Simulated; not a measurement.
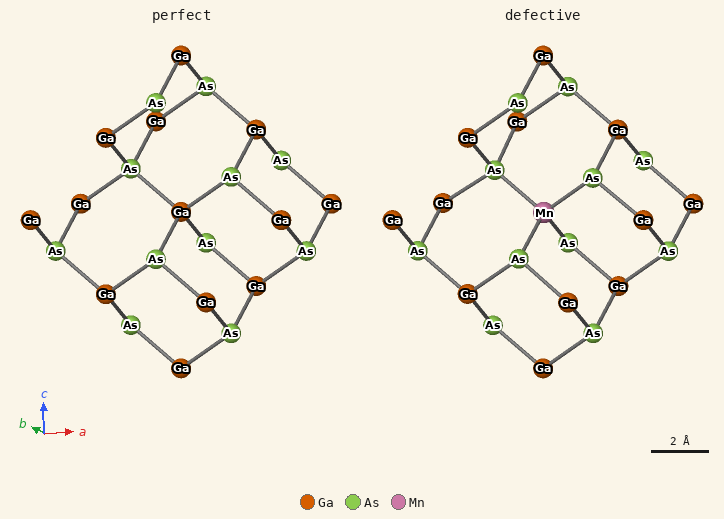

Left: perfect GaAs. Right: the same region with one point defect, after relaxing the atoms in a supercell of 64 sites. Style: ball-and-stick. Shown: the atoms within 6.0 Å of one point, in a slice 5.0 Å thick across the line of sight, slightly off an axis.

Computed with DFT, PBEsol, PAW, plane waves. (plane-wave cutoff 420 eV; k-point mesh 1 × 1 × 1; mesh shifted by (0.25, 0.25, 0.25); collinear spin) Fermi-Dirac smearing of 0.01 eV. A uniform background neutralises the charged cell. The axes drawn are those of the host's conventional cell.

Q: Which defect is it?

A: A gallium atom is replaced by manganese.

The charge state of the cell is +2.

Q: What does the relaxation do around it?

A: In the host the Ga atom has 4 As at 2.45 Å; the Mn atom ends with 4 As at 2.40 to 2.41 Å. Of the host's atoms, an arsenic atom moves furthest from its site, by 0.09 Å. The cell's net moment is 4.00 μB.

Limits of the set-up: the cell is charged, on a uniform background, and energies carry no finite-size correction.

Timing: the PBEsol relaxation behind this (64 atoms in its input) took 8 s (wall time) on one NVIDIA GB200 GPU, with 8 threads of Arm Neoverse V2. The machine was shared, so the time is rough. The program was a development build.
